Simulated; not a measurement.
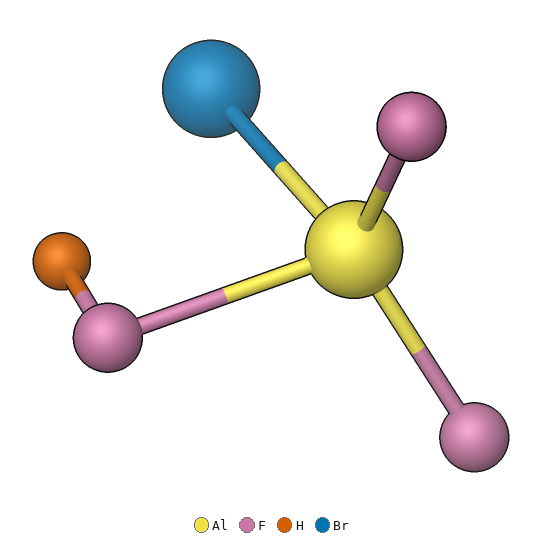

Source: calculation with the program.

The picture shows a molecular structure as a ball-and-stick model. Every bond is drawn as one stick, whatever its order.

Geometry: start.

What does the picture show?

The molecule is AlBrF3H. Coordination, clear cases only: 1 F bent.

The PBE0-D4/def2-SVP run behind this (6 atoms in its input) took 29 s of wall time on 4 threads of Arm Neoverse V2. The host was shared, and the program was a development build.
